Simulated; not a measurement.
System: Ca₃IrN, space group Pm-3m (No. 221), 5 atoms in the cell.

```cif
data_structure
_symmetry_space_group_name_H-M 'Pm-3m'
_symmetry_Int_Tables_number 221
_cell_length_a 4.8336
_cell_length_b 4.8336
_cell_length_c 4.8336
_cell_angle_alpha 90.000
_cell_angle_beta 90.000
_cell_angle_gamma 90.000
_cell_volume 112.93
loop_
_atom_site_label
_atom_site_type_symbol
_atom_site_symmetry_multiplicity
_atom_site_Wyckoff_symbol
_atom_site_fract_x
_atom_site_fract_y
_atom_site_fract_z
_atom_site_occupancy
N1 N 1 a 0.00000 0.00000 0.00000 1
Ir1 Ir 1 b 0.50000 0.50000 0.50000 1
Ca1 Ca 3 c 0.00000 0.50000 0.50000 1
```

DFT with PBE, PAW plane waves, no spin polarisation, 7×7×7 k mesh, 420 eV cutoff.

What will the band structure look like? The path is Γ–X–M–Γ–R–X–R–M.

A semiconductor. The gap along this path is 0.10 eV and indirect, from the valence-band top at X to the conduction-band bottom at R; the smallest direct gap is 0.31 eV, at R. It is not wide against the smearing used. Two bands meet at the valence-band top at X: it is doubly degenerate (spin aside). The top valence band spans 0.6 eV and the lowest conduction band 1.7 eV. The direct gaps are 1.03 eV at Γ, 0.31 eV at R and 1.95 eV at M.

The structure was built from a prototype or by substitution, so it need not be a known phase. The cell is at 17 GPa in this functional. Spin-orbit coupling is left out, which matters for Ir.

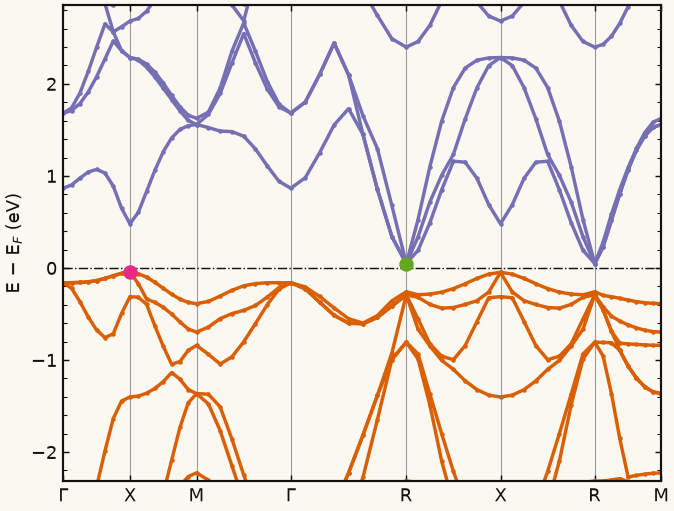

Band structure. Energies are counted from the Fermi level, put mid-gap where there is a gap. The path runs straight from each named point to the next.

Run time: the run behind this (5 atoms in its input) took 36 s of wall time on one thread (processor not recorded). The program was a development build.
